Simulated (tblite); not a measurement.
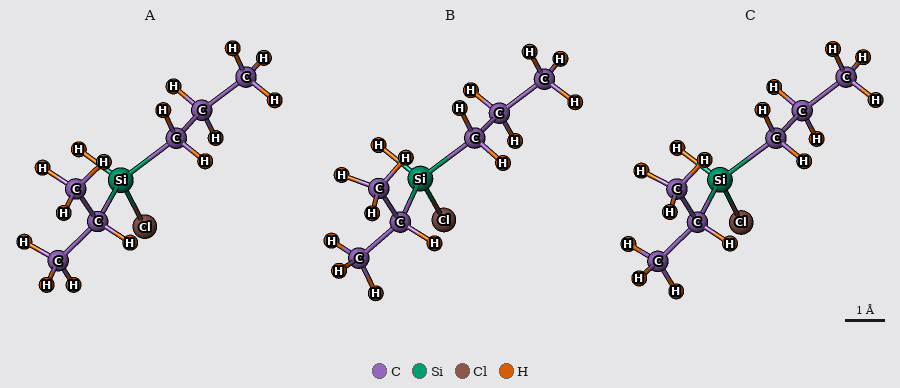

3 geometries from one relaxation of C₆H₁₅ClSi, in shuffled order. Style: ball-and-stick. Shown from a free direction.

Level of theory: GFN2-xTB geometry optimisation, gas phase in tblite. 

### Order the frames from highest to lowest energy.

B, C, A. They are steps 0, 20, 61, at +49.4 kJ/mol, +3.51 kJ/mol relative to the last. After 61 geometry steps the energy has fallen by 49.4 kJ/mol. The atom that moves furthest after the best rigid fit is an H atom (0.43 Å). By element the largest moves are H 0.43 Å, Cl 0.24 Å, C 0.13 Å, Si 0.05 Å. Some distances before and after: Cl–Si 2.107 → 2.029 Å, C–H 1.135 → 1.087 Å, C–Si 1.869 → 1.913 Å, C–C 1.491 → 1.527 Å. Among the angles between lasting bonds that change: H–C–H 113.4° → 108.3°, C–C–H 105.6° → 110.5°, Si–C–C 106.5° → 111.5°. Among other motions, groups turn about C–C by about 20°. The run took 0.54 s on 1 thread of Arm Neoverse V2 (shared host).
